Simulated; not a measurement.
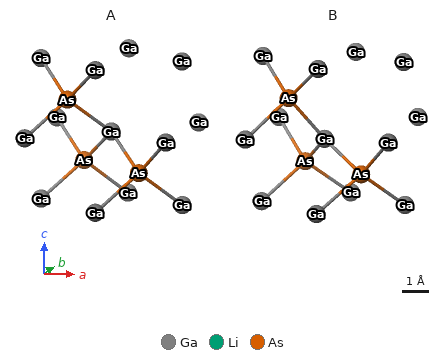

Two geometries of a defect cell of composition Ga31LiAs31, drawn at one scale. One is the start of a relaxation, the other its converged end. Style: ball-and-stick. Shown: the atoms within 4.2 Å of the atom that moves most (axes of the cell of the calculation (origin shifted)), slightly off an axis.

Method: DFT, PBEsol, PAW, plane waves. Settings: plane-wave cutoff 420 eV; k-point mesh 1 × 1 × 1; mesh shifted by (0.25, 0.25, 0.25); collinear spin; atoms relaxed in a fixed cell; force threshold 0.03 eV/Å; at most 80 steps.

Which of the two is the end point?

Answer. Structure B is the relaxed one. The atoms of the start lie slightly off their symmetric places, so part of the fall in energy undoes that. The atom that moves furthest is a Ga atom (0.47 Å along [−1 −1 −1]). Largest moves by element: Ga 0.47 Å, As 0.17 Å, Li 0.13 Å. The cell doesn't change. Among the contacts that change: As–Ga 2.399 → 2.476 Å, As–Ga 2.446 → 2.398 Å, As–Ga 2.421 → 2.467 Å, As–Ga 2.461 → 2.479 Å. Among the angles between lasting bonds that change: Ga–As–Ga 110.0° → 97.2°, Ga–As–Ga 109.2° → 97.3°, Ga–As–Ga 108.5° → 97.2°. The energy falls by 0.787 eV per cell of the calculation in 7 geometry steps. The largest force component goes from 0.71 to 0.015 eV/Å. The run took 9.5 s on 1 × NVIDIA GB200 with 8 threads of Arm Neoverse-V2, peak memory 2.2 GiB.
